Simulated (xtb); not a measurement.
**GFN2-xTB (ALPB toluene, surface grid normal) run of C2H3Cl2F (1,1-dichloro-2-fluoroethane)**

Aim: a geometry optimisation of C2H3Cl2F (1,1-dichloro-2-fluoroethane). 

The results are computed with xtb 6.7.1 later snapshot.

1 further run of the same task is left out (set aside as unsound or not needed).

### Step 1. The molecule

C2H3Cl2F: 8 atoms, total charge 0, spin state singlet. SMILES: `FCC(Cl)Cl`. Geometry: optimised at GFN2-xTB. This is one conformer, not always the lowest. The run starts from this shape.

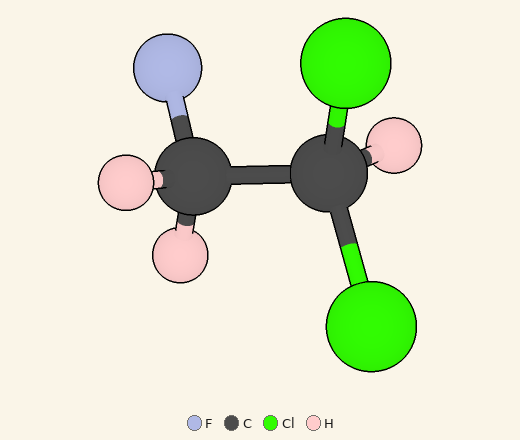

Viewed from a chosen angle; fluorine light blue, carbon dark grey, chlorine green, hydrogen pink.

### Step 2. A structure relaxation at GFN2-xTB (ALPB toluene, surface grid normal)

Input file detailed.inp:

```
$gbsa
   gbsagrid=normal
$end
```

Input file geom.xyz:

```xyz
8

F     -0.70661100     1.52558300     0.68913100
C      0.17033600     0.48057000     0.62840700
C     -0.23164300    -0.46012200    -0.49879500
Cl     0.67291800    -1.97833800    -0.33133200
Cl     0.10281600     0.26948200    -2.08556300
H      0.12079700    -0.04035500     1.59083400
H      1.16998000     0.89472000     0.46615300
H     -1.29858400    -0.69153000    -0.45884700
```

The run is started by

```bash
xtb geom.xyz --gfn2 --uhf 0 --input detailed.inp -o --alpb toluene > run.log
```

The log of the run:

```text
* xtb version 6.7.1
[...]
      * Solvation model:               ALPB
        Solvent                        toluene
[...]
        Solvent mass                       7.8110E+01 g/mol
[...]
          :  # basis functions                  35          :
[...]
          :  # electrons                        32          :
[...]
          :  Hamiltonian                  GFN2-xTB          :
[...]
          :  net charge                          0          :
          :  unpaired electrons                  0          :
[...]
   *** convergence criteria satisfied after 13 iterations ***
[...]
   *** GEOMETRY OPTIMIZATION CONVERGED AFTER 4 ITERATIONS ***
[...]
   *** convergence criteria satisfied after 3 iterations ***
[...]
         ::                     SUMMARY                     ::
         :::::::::::::::::::::::::::::::::::::::::::::::::::::
         :: total energy             -19.640361554995 Eh    ::
         :: w/o Gsasa/hb/shift       -19.635886092602 Eh    ::
         :: gradient norm              0.000596101826 Eh/a0 ::
         :: HOMO-LUMO gap              6.136069309230 eV    ::
         ::.................................................::
         :: SCC energy               -19.719057081801 Eh    ::
         :: -> isotropic ES            0.023545913839 Eh    ::
         :: -> anisotropic ES          0.000305242971 Eh    ::
         :: -> anisotropic XC         -0.001139741138 Eh    ::
         :: -> dispersion             -0.004947344806 Eh    ::
         :: -> Gsolv                  -0.006455594330 Eh    ::
         ::    -> Gelec               -0.001980131936 Eh    ::
         ::    -> Gsasa               -0.006683605532 Eh    ::
         ::    -> Ghb                  0.000000000000 Eh    ::
         ::    -> Gshift               0.002208143139 Eh    ::
[...]
        16        2.0000           -0.4389203             -11.9436 (HOMO)
        17                         -0.2134239              -5.8076 (LUMO)
[...]
     #   Z          covCN         q      C6AA      α(0)
     1   9          0.784    -0.237    11.625     4.027
     2   6          3.674     0.099    19.160     6.273
     3   6          3.676     0.131    18.658     6.189
     4  17          1.065    -0.144   103.690    15.579
     5  17          1.052    -0.147   103.778    15.585
     6   1          0.924     0.094     1.837     2.120
     7   1          0.924     0.095     1.836     2.119
     8   1          0.924     0.109     1.703     2.041
[...]
     #   Z sym  total        # sym  WBO       # sym  WBO       # sym  WBO
 ---------------------------------------------------------------------------
     1   9      1.014 --     2      0.948
     2   6      3.898 --     3      1.000     7      0.964     6      0.959
                             1      0.948
     3   6      3.922 --     2      1.000     4      0.968     5      0.968
                             8      0.963
     4  17      1.048 --     3      0.968
     5  17      1.050 --     3      0.968
     6   1      0.991 --     2      0.959
     7   1      0.991 --     2      0.964
     8   1      0.988 --     3      0.963
 ---------------------------------------------------------------------------
[...]
molecular dipole:
                 x           y           z       tot (Debye)
 q only:        0.038      -0.240       0.641
   full:        0.097      -0.312       0.447       1.407
molecular quadrupole (traceless):
[...]
          | TOTAL ENERGY              -19.640361554995 Eh   |
          | GRADIENT NORM               0.000596101826 Eh/α |
          | HOMO-LUMO GAP               6.136069309230 eV   |
           -------------------------------------------------
[...]
```

Standard error:

```text
normal termination of xtb
```

It also wrote xtbopt.xyz:

```text
8
 energy: -19.640361554995 gnorm: 0.000596101826 xtb: 6.7.1
F           -0.69992501419479        1.53489270555618        0.67954256296912
C            0.17178030137590        0.47946628698404        0.63085607529075
C           -0.23136550140806       -0.46215183322630       -0.49605650015929
Cl           0.68155418218351       -1.97775332053332       -0.34048712340651
Cl           0.09278549262843        0.27237307023158       -2.08893629800768
H            0.10798784930578       -0.03614613364020        1.59501579906526
H            1.17478342041241        0.88751103329762        0.47459475902266
H           -1.29759173030318       -0.69818180866961       -0.45454127477431
```

Run time: 0.038 s. Hardware: 1 thread of Arm Neoverse V2, shared host.

The path in brief:

```csv
step,energy from the first frame kept (eV)
0,0.0000
1,-0.0004
2,-0.0006
3,-0.0007
```

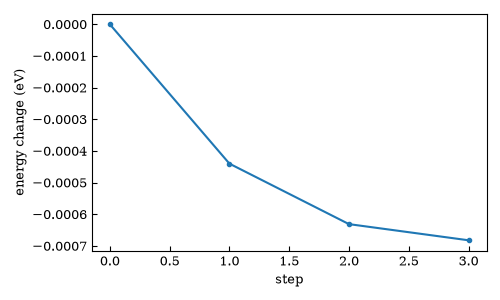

Energy along the run.

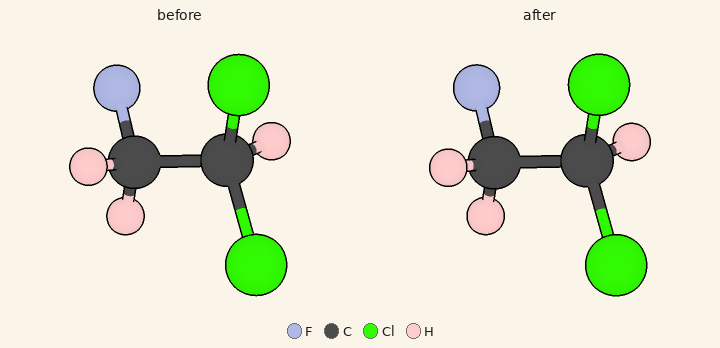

Before and after, at one scale.

After the run. Bond lengths: F1–C2 1.370 Å, C2–C3 1.523 Å, C3–Cl4 1.776 Å, C3–Cl5 1.784 Å, C2–H6 1.095 Å, C2–H7 1.094 Å, C3–H8 1.093 Å. Some angles: F1–C2–C3 109.5°, C2–C3–Cl4 109.1°, C2–C3–Cl5 111.0°, Cl4–C3–Cl5 109.6°, F1–C2–H6 107.1°, F1–C2–H7 107.5°, C3–C2–H6 110.2°, C3–C2–H7 111.6°, C2–C3–H8 111.3°, Cl4–C3–H8 108.3°.

### Step 3. Summary of results

At GFN2-xTB (ALPB toluene, surface grid normal):

| quantity | value |
| --- | --- |
| total energy at the end | -19.64036 Eh |
| dipole moment | 1.41 D |
| HOMO energy | -11.94 eV |
| LUMO energy | -5.81 eV |
| HOMO–LUMO gap | 6.14 eV |
| dispersion energy | -12.99 kJ/mol |
| solvent term in the energy | -16.9 kJ/mol |
| mean polarisability (D4 model) | 53.9 bohr³ |

**Reading.** At the final geometry: Bond lengths: F1–C2 1.370 Å, C2–C3 1.523 Å, C3–Cl4 1.776 Å, C3–Cl5 1.784 Å, C2–H6 1.095 Å, C2–H7 1.094 Å, C3–H8 1.093 Å. Some angles: F1–C2–C3 109.5°, C2–C3–Cl4 109.1°, C2–C3–Cl5 111.0°, Cl4–C3–Cl5 109.6°, F1–C2–H6 107.1°, F1–C2–H7 107.5°, C3–C2–H6 110.2°, C3–C2–H7 111.6°, C2–C3–H8 111.3°, Cl4–C3–H8 108.3°. The optimisation took 4 steps and changed the energy by -0.001 eV. Mulliken charges run from -0.24 on F1 to +0.13 on C3.
